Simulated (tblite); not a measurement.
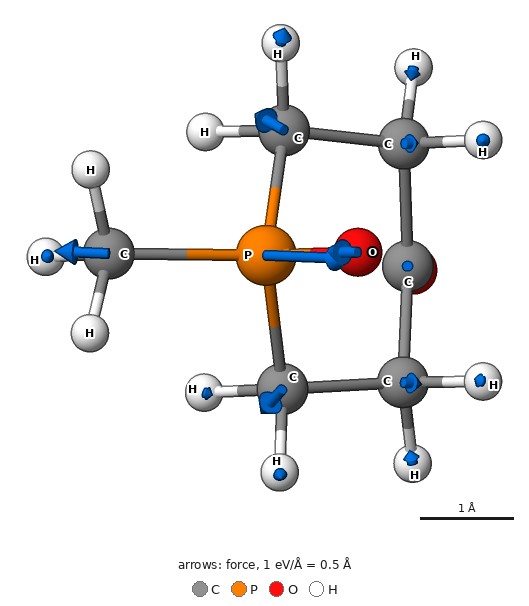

Starting geometry of C6H11O2P with the computed forces as blue arrows. The picture is a ball-and-stick view, seen from a free direction.

Theory: tblite, GFN2-xTB geometry optimisation, gas phase. 

> What follows when this structure is relaxed?

It isn't relaxed: the largest force vector, on the P atom, is 2.71 eV/Å. The final displacements have little in common with the starting forces (cosine between the two patterns 0.20). An H atom moves most after the best rigid fit: 0.14 Å. By element the largest moves are H 0.14 Å, C 0.08 Å, O 0.07 Å, P 0.02 Å. Near-neighbour distances that change, for instance: C–P 1.795 → 1.839 Å, O–P 1.489 → 1.467 Å, C–O 1.226 → 1.204 Å, C–H 1.080 → 1.093 Å. Bond angles that change, for instance: P–C–C 110.6° → 106.8°, P–C–C 110.2° → 106.8°, P–C–H 108.4° → 111.3°. After 49 geometry steps the energy has fallen by 0.155 eV. Cost: 0.38 s on 1 thread of Arm Neoverse V1 (shared host).
